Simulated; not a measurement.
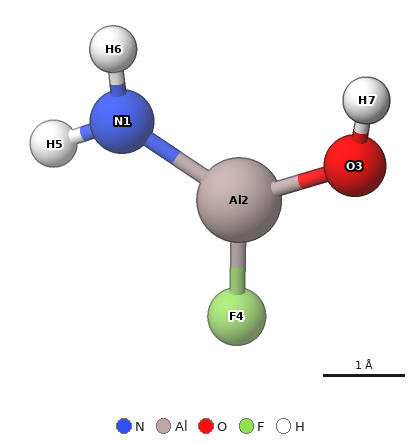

**Figure 1.** The input geometry (ball-and-stick view, seen at a tilt; atoms are numbered from 1 in the order of the input). Sticks mark near contacts.

AlNH3OF: geometry relaxation

AlNH3OF, computed with MP2/6-31G*, RHF.

The geometry comes from this level: PBE0-D4/def2-TZVP. Figures and captions count atoms from 1; the log counts them from 0 in places.

**The program's output**
```
The last accepted step is kept in runs//last_step.txt (removed where the run ends without a failure and the disk answers)
Functional definition: HF
  name "HF"
  exchange = exact_x
  correlation = 0
these checks for a lower state are left out or cut short: cluster_reference
699 factors; integrals over basis functions are off by at most 3.9e-4 eV
mean field evaluation 1: about -12854.6317 eV, gradient 5.0e1 eV
mean field evaluation 2: about -12854.6639 eV, gradient 5.0e1 eV
mean field evaluation 4: about -12859.1066 eV, gradient 2.3e0 eV
mean field evaluation 8: about -12859.1326 eV, gradient 2.9e-4 eV
mean field -12859.13259934 eV, -472.5644067927 hartree, gradient 5.2e-6 eV, S^2 0.000000; 0 other end points of the search recorded, 0 dependent functions left out
8 core orbitals not correlated: weight in the atoms' cores, before any rotation towards them, 1.000 or more for the frozen orbitals, at most 0.000 for the correlated occupied ones
reference -12859.13259934 eV, -472.5644067927 hartree; 12, 12 occupied and 50, 50 virtual orbitals, 699 factors
second order -15.56195497 eV of doubles, -0.00000000 eV of singles
the calculation of the forces begins
relax step   1: F+E_penalty+E_count = -12874.69455431 eV  Δ(F+E_penalty+E_count) = +0.000e0 eV  max|allowed force component| = 5.048e-1 eV/Å  Δτ_max = 0.0000 Å  (42 SCF iters, accepted)
these checks for a lower state are left out or cut short: starts, cluster_reference, orbital_swaps, neighbouring_geometries, increment
699 factors; integrals over basis functions are off by at most 3.9e-4 eV
mean field evaluation 16: about -12859.1173 eV, gradient 1.2e-3 eV
mean field -12859.11726738 eV, -472.5638433535 hartree, gradient 9.8e-6 eV, S^2 0.000000; 0 other end points of the search recorded, 0 dependent functions left out
[... from here on the field's lines of each further geometry are left out, up to the last ...]
relax step   2: F+E_penalty+E_count = -12874.71054102 eV  Δ(F+E_penalty+E_count) = -1.599e-2 eV  max|allowed force component| = 2.355e-1 eV/Å  Δτ_max = 0.0148 Å  (32 SCF iters, accepted)
relax step   3: F+E_penalty+E_count = -12874.71482345 eV  Δ(F+E_penalty+E_count) = -4.282e-3 eV  max|allowed force component| = 7.527e-2 eV/Å  Δτ_max = 0.0111 Å  (33 SCF iters, accepted)
relax step   4: F+E_penalty+E_count = -12874.71512656 eV  Δ(F+E_penalty+E_count) = -3.031e-4 eV  max|allowed force component| = 5.065e-2 eV/Å  Δτ_max = 0.0035 Å  (32 SCF iters, accepted)
relax step   5: F+E_penalty+E_count = -12874.71575297 eV  Δ(F+E_penalty+E_count) = -6.264e-4 eV  max|allowed force component| = 2.950e-2 eV/Å  Δτ_max = 0.0194 Å  (46 SCF iters, accepted)
relax step   6: F+E_penalty+E_count = -12874.71575375 eV  Δ(F+E_penalty+E_count) = -7.800e-7 eV  max|allowed force component| = 2.895e-2 eV/Å  Δτ_max = 0.0002 Å  (25 SCF iters, accepted)
relax step   7: F+E_penalty+E_count = -12874.71565615 eV  Δ(F+E_penalty+E_count) = +9.760e-5 eV  max|allowed force component| = 3.697e-2 eV/Å  Δτ_max = 0.0106 Å  (33 SCF iters, rejected (line search))
relax step   8: F+E_penalty+E_count = -12874.71587616 eV  Δ(F+E_penalty+E_count) = -1.224e-4 eV  max|allowed force component| = 4.573e-3 eV/Å  Δτ_max = 0.0052 Å  (33 SCF iters, accepted)
8 core orbitals not correlated: weight in the atoms' cores, before any rotation towards them, 1.000 or more for the frozen orbitals, at most 0.000 for the correlated occupied ones
reference -12859.09724771 eV, -472.5631076441 hartree; 12, 12 occupied and 50, 50 virtual orbitals, 699 factors
second order -15.61863822 eV of doubles, -0.00000000 eV of singles
the calculation of the forces begins
relax step   9: F+E_penalty+E_count = -12874.71588593 eV  Δ(F+E_penalty+E_count) = -9.764e-6 eV  max|allowed force component| = 1.190e-3 eV/Å  Δτ_max = 0.0034 Å  (32 SCF iters, accepted)
```

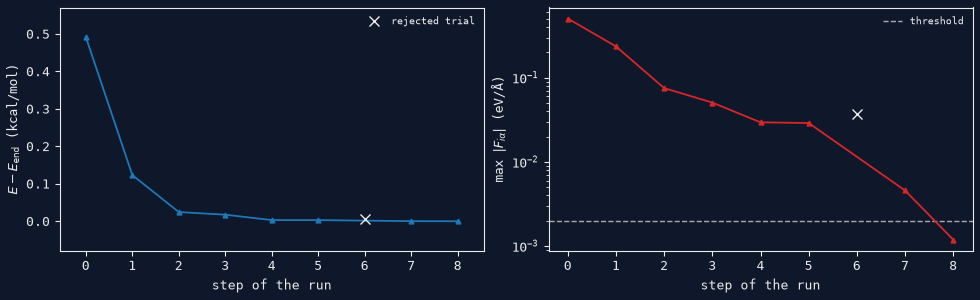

**Figure 2.** Progress of the relaxation, step by step (the first geometry is step 0 here and step 1 in the log).

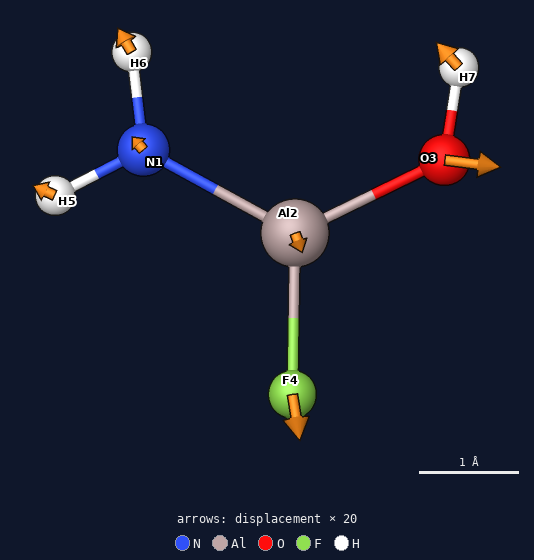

**Figure 3.** The starting structure with the displacements as orange arrows, magnified 20 times (ball-and-stick view, seen at a tilt). The two geometries are laid on each other by the best rigid fit. The atom that moves furthest after the best rigid fit is O3 (0.029 Å). Largest moves by element: O 0.029 Å, F 0.025 Å, H 0.018 Å, Al 0.011 Å, N 0.009 Å. Distances before and after: Al2–O3 1.685 → 1.711 Å, N1–Al2 1.755 → 1.772 Å, Al2–F4 1.644 → 1.658 Å, O3–H7 0.954 → 0.966 Å. Among the angles that change: Al2–O3–H7 124.9° → 122.2°. After 8 geometry steps the energy has fallen by 0.49 kcal/mol. Largest force component: 0.5 eV/Å at the start, 0.0012 eV/Å at the end. The line search rejected the trial step at point 6 (counted from 0) and went back. (Atoms are counted from 1 in the order of the input.)

```
these checks for a lower state are left out or cut short: cluster_reference
699 factors; integrals over basis functions are off by at most 3.9e-4 eV
mean field -12859.09724771 eV, -472.5631076441 hartree, gradient 9.0e-7 eV, S^2 0.000000; 1 other end points of the search recorded, 0 dependent functions left out
8 core orbitals not correlated: weight in the atoms' cores, before any rotation towards them, 1.000 or more for the frozen orbitals, at most 0.000 for the correlated occupied ones
reference -12859.09724771 eV, -472.5631076441 hartree; 12, 12 occupied and 50, 50 virtual orbitals, 699 factors
second order -15.61863822 eV of doubles, -0.00000000 eV of singles
the calculation of the forces begins
Total energy: -12874.71588593 eV, -473.1370820120 hartree
Atom 0 at    -0.568924     0.935630    -0.533582 Å, force     0.000560    -0.000743     0.000505 eV/Å
Atom 1 at    -0.137750    -0.640044     0.153427 Å, force     0.000171     0.001190    -0.000289 eV/Å
Atom 2 at     1.385255    -1.024847     0.831495 Å, force     0.000322    -0.000085     0.000077 eV/Å
Atom 3 at    -1.279487    -1.842303     0.148280 Å, force    -0.000440    -0.000293    -0.000024 eV/Å
Atom 4 at    -1.477528     1.141404    -0.929741 Å, force     0.000197     0.000375    -0.000189 eV/Å
Atom 5 at     0.033585     1.746009    -0.590515 Å, force    -0.000507    -0.000637     0.000106 eV/Å
Atom 6 at     2.106150    -0.383849     0.874837 Å, force    -0.000303     0.000193    -0.000185 eV/Å
Dipole moment:     0.223128     0.714112    -0.160638 e Å
Checks for a lower state left out: cluster_reference
```

**Trajectory as extended XYZ (Å, eV, eV/Å), 9 frames, from step=1 to step=9**
```
7
Properties=species:S:1:pos:R:3:forces:R:3 step=1 energy=-12874.69455
N    -0.5698    0.9268   -0.5308   -0.0126   0.1536  -0.0566
Al   -0.1333   -0.6300    0.1518   -0.1988   0.0587  -0.0911
O     1.3684   -1.0042    0.8190    0.1966  -0.5048   0.2415
F    -1.2656   -1.8221    0.1465   -0.3266  -0.3606   0.0041
H    -1.4732    1.1302   -0.9251   -0.2446   0.0638  -0.1096
H     0.0296    1.7323   -0.5867    0.1494   0.2402  -0.0272
H     2.1052   -0.4010    0.8795    0.4366   0.3493   0.0389
7
Properties=species:S:1:pos:R:3:forces:R:3 step=2 energy=-12874.71054
N    -0.5731    0.9321   -0.5338   -0.0168   0.1297  -0.0499
Al   -0.1358   -0.6339    0.1523   -0.0996   0.0984  -0.0693
O     1.3755   -1.0108    0.8237    0.2355  -0.1944   0.1504
F    -1.2718   -1.8314    0.1474   -0.1675  -0.1916   0.0045
H    -1.4805    1.1368   -0.9300   -0.0516   0.0130  -0.0229
H     0.0283    1.7420   -0.5905    0.0248   0.0507  -0.0082
H     2.1188   -0.4029    0.8851    0.0752   0.0942  -0.0046
7
Properties=species:S:1:pos:R:3:forces:R:3 step=3 energy=-12874.71482
N    -0.5754    0.9373   -0.5365    0.0049   0.0064  -0.0006
Al   -0.1374   -0.6359    0.1521   -0.0029   0.0554  -0.0186
O     1.3836   -1.0168    0.8286    0.0203  -0.0753   0.0322
F    -1.2771   -1.8395    0.1483   -0.0049  -0.0155   0.0031
H    -1.4841    1.1422   -0.9329    0.0004  -0.0077   0.0027
H     0.0258    1.7488   -0.5937    0.0004  -0.0043   0.0015
H     2.1260   -0.4041    0.8883   -0.0182   0.0411  -0.0204
7
Properties=species:S:1:pos:R:3:forces:R:3 step=4 energy=-12874.71513
N    -0.5748    0.9377   -0.5363    0.0055   0.0003   0.0023
Al   -0.1376   -0.6359    0.1526   -0.0024   0.0280  -0.0124
O     1.3841   -1.0186    0.8292    0.0132  -0.0507   0.0224
F    -1.2773   -1.8406    0.1484    0.0097   0.0054   0.0025
H    -1.4836    1.1422   -0.9328    0.0034  -0.0054   0.0031
H     0.0267    1.7490   -0.5935   -0.0027  -0.0052   0.0009
H     2.1238   -0.4018    0.8867   -0.0267   0.0275  -0.0187
7
Properties=species:S:1:pos:R:3:forces:R:3 step=5 energy=-12874.71575
N    -0.5707    0.9372   -0.5354    0.0066  -0.0110   0.0021
Al   -0.1365   -0.6386    0.1502   -0.0086  -0.0222   0.0253
O     1.3850   -1.0251    0.8320    0.0090   0.0210  -0.0104
F    -1.2783   -1.8425    0.1502    0.0221   0.0280  -0.0089
H    -1.4802    1.1419   -0.9303    0.0058   0.0015   0.0006
H     0.0310    1.7484   -0.5915   -0.0054  -0.0031  -0.0022
H     2.1110   -0.3894    0.8790   -0.0295  -0.0141  -0.0064
7
Properties=species:S:1:pos:R:3:forces:R:3 step=6 energy=-12874.71575
N    -0.5707    0.9373   -0.5354    0.0066  -0.0124   0.0026
Al   -0.1365   -0.6386    0.1502   -0.0086  -0.0217   0.0251
O     1.3850   -1.0252    0.8319    0.0084   0.0204  -0.0103
F    -1.2783   -1.8423    0.1502    0.0222   0.0279  -0.0089
H    -1.4802    1.1418   -0.9303    0.0051   0.0020   0.0002
H     0.0309    1.7485   -0.5916   -0.0048  -0.0025  -0.0023
H     2.1110   -0.3895    0.8791   -0.0289  -0.0136  -0.0064
7
Properties=species:S:1:pos:R:3:forces:R:3 step=7 energy=-12874.71566 accepted=F
N    -0.5688    0.9363   -0.5323   -0.0051   0.0015   0.0081
Al   -0.1399   -0.6377    0.1601    0.0144  -0.0317  -0.0370
O     1.3860   -1.0267    0.8308   -0.0041   0.0259   0.0070
F    -1.2785   -1.8436    0.1458    0.0029   0.0177   0.0136
H    -1.4766    1.1405   -0.9315    0.0026   0.0008   0.0031
H     0.0339    1.7464   -0.5915   -0.0015  -0.0015   0.0032
H     2.1053   -0.3832    0.8727   -0.0092  -0.0127   0.0020
7
Properties=species:S:1:pos:R:3:forces:R:3 step=8 energy=-12874.71588
N    -0.5694    0.9361   -0.5341    0.0001  -0.0006   0.0002
Al   -0.1371   -0.6392    0.1530   -0.0025  -0.0040   0.0023
O     1.3854   -1.0253    0.8314   -0.0008   0.0013  -0.0010
F    -1.2790   -1.8417    0.1485    0.0034   0.0046  -0.0011
H    -1.4784    1.1410   -0.9300    0.0014  -0.0012   0.0008
H     0.0320    1.7473   -0.5913    0.0012  -0.0013   0.0006
H     2.1079   -0.3862    0.8766   -0.0028   0.0011  -0.0017
7
Properties=species:S:1:pos:R:3:forces:R:3 step=9 energy=-12874.71589
N    -0.5689    0.9356   -0.5336    0.0006  -0.0007   0.0005
Al   -0.1378   -0.6400    0.1534    0.0002   0.0012  -0.0003
O     1.3853   -1.0248    0.8315    0.0003  -0.0001   0.0001
F    -1.2795   -1.8423    0.1483   -0.0004  -0.0003   0.0000
H    -1.4775    1.1414   -0.9297    0.0002   0.0004  -0.0002
H     0.0336    1.7460   -0.5905   -0.0005  -0.0006   0.0001
H     2.1061   -0.3838    0.8748   -0.0003   0.0002  -0.0002
```

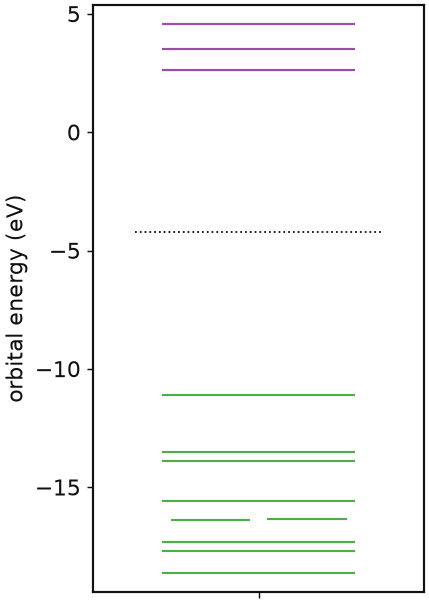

**Figure 4.** Orbital energies near the frontier (SCF reference); the dotted line parts filled from empty levels, and levels within 0.02 eV of each other stand side by side. Highest filled −11.09 eV, lowest empty 2.65 eV, 13.74 eV apart.

This output came from the following input.

**The input**
```yaml
crystal:
  periodic: [false, false, false]
  atoms:
    - {symbol: "N", position_ang: [-0.569800, 0.926800, -0.530800]}
    - {symbol: Al, position_ang: [-0.133300, -0.630000, 0.151800]}
    - {symbol: O, position_ang: [1.368400, -1.004200, 0.819000]}
    - {symbol: F, position_ang: [-1.265600, -1.822100, 0.146500]}
    - {symbol: H, position_ang: [-1.473200, 1.130200, -0.925100]}
    - {symbol: H, position_ang: [0.029600, 1.732300, -0.586700]}
    - {symbol: H, position_ang: [2.105200, -0.401000, 0.879500]}
basis:
  gaussian: {orbitals: "6-31G*"}
relax: {f_tol: 0.002}
correlation: {method: mp2}
output: {orbitals: {seedname: orbitals}}
```

Launch command:
```bash
dft run job.yaml --threads 1 --pin off --max-ram 3480MiB --events-out events.jsonl --progress --plain --runs-dir runs
```

**Summary**

```tsv
quantity	value
outcome	converged
total energy	−473.137082 hartree
SCF energy	−472.563108 hartree
MP2 energy	−473.137082 hartree
correlation energy	−0.573974 hartree
basis functions	70
largest force	0.001 eV/Å
SCF solution under orbital rotations	stable
HOMO of the SCF reference	−11.09 eV
LUMO of the SCF reference	2.65 eV
hardware	1 thread of Arm Neoverse V2, 24 GiB of memory available, shared host
wall time	16 s
peak memory	0.15 GiB
```
